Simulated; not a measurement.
```sh
dft run in.yaml --threads 2 --pin off --events-out ev --progress --plain --max-ram 4352MiB
```

```yaml
crystal:
  periodic: [false, false, false]
  atoms:
    - {symbol: O, position_ang: [-0.200230, -0.972047, -2.626830]}
    - {symbol: Al, position_ang: [-0.746386, 0.094778, -1.434956]}
    - {symbol: O, position_ang: [0.200329, 0.891372, 2.438585]}
    - {symbol: Al, position_ang: [0.742103, -0.183687, 1.251986]}
    - {symbol: H, position_ang: [0.440217, -1.665416, -2.761127]}
    - {symbol: H, position_ang: [-0.438886, 1.586668, 2.568815]}
basis:
  gaussian: {orbitals: def2-TZVPP}
hamiltonian: {xc: r2scan, dispersion: d4}
```

Work out the structure from the coordinates.

It has 6 atoms: 2 aluminium, 2 hydrogen and 2 oxygen (Al2H2O2). Judged by distances it falls into 2 fragments: AlHO, AlHO. The point group is C2h. All atoms lie on one plane. Coordination: 2 O bent.

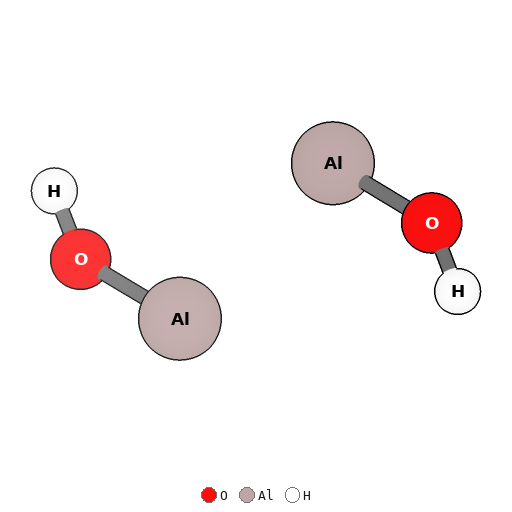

Run time: the r2SCAN-D4/def2-TZVPP run behind this (6 atoms in its input) took 3.9 s of wall time on 2 threads of Arm Neoverse V1. The host was shared, and the program was a development build.
